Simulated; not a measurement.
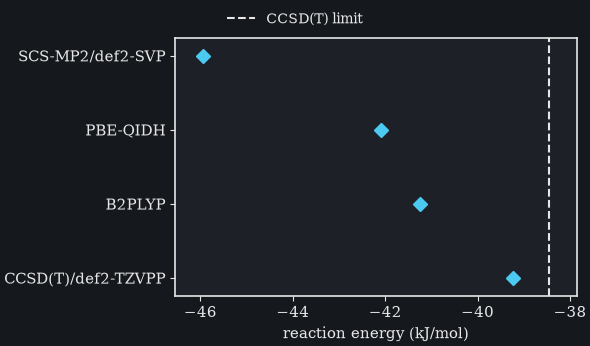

Electronic reaction energy of AlBH₄ ([BH2][AlH2]) + CH₂ClF (FCCl) → CH₃BClF (BC(F)Cl) + AlH₃ ([AlH3]) (SMILES in brackets) at several levels (functionals in def2-TZVPP unless a basis is named), isolated molecules at PBE0-D4 triple-zeta geometries, minima by their frequencies, no zero-point or thermal terms. The line is frozen-core CCSD(T) at the basis limit (MP2 extrapolated from triple and quadruple zeta, plus CCSD(T) less MP2 in a smaller set). PBE-QIDH and B2PLYP hold a correlation term that converges slowly with the basis, so part of the distance to the limit is basis error. No dispersion term is added to PBE-QIDH and B2PLYP. The distance of SCS-MP2/def2-SVP and CCSD(T)/def2-TZVPP to the limit includes basis error.

### Which level comes closest to the line (CCSD(T) limit), and which misses most?

Closest CCSD(T)/def2-TZVPP (−39.2 kJ/mol), against −38.5 kJ/mol; farthest SCS-MP2/def2-SVP (−45.9 kJ/mol).

### Give the values.

```
             level  kJ/mol  less CCSD(T) limit
  SCS-MP2/def2-SVP   −45.9                −7.5
          PBE-QIDH   −42.1                −3.6
            B2PLYP   −41.2                −2.8
CCSD(T)/def2-TZVPP   −39.2                −0.8
     CCSD(T) limit   −38.5                 0.0
```
